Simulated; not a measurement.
# The potential across honeycomb AlN under 2H-WS₂

Honeycomb AlN under 2H-WS₂ between vacuum on both sides (PBE-D3(BJ), 18 × 18 k-points in the plane). The curve is the electrostatic potential energy of an electron, averaged over planes parallel to the surface; zero is the valence edge.

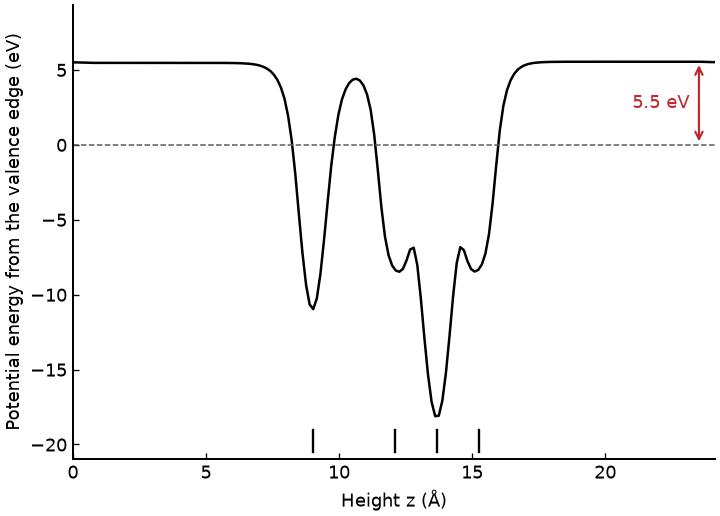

Away from the layers the potential is flat, and its height above the valence edge is the ionisation energy: 5.5 eV on both faces. The ticks at the foot mark the four atomic layers, 6.2 Å from the first to the last. Near the atoms the curve depends on how their cores are smoothed; only its flat parts count here. PBE puts the valence edge too high as a rule, so measured ionisation energies tend to be larger. Both sheets share one cell in the plane, so at least one of them is strained.

Unless a measurement is named, the values are calculated.

The run (SCF, bands and DOS, PBE-D3(BJ), AlWS2N, 5 atoms, k-mesh 18×18×1, cutoff 420 eV) took 54 s on 2 threads of Intel Xeon at 2.50GHz (Skylake/Cascade Lake), shared host.
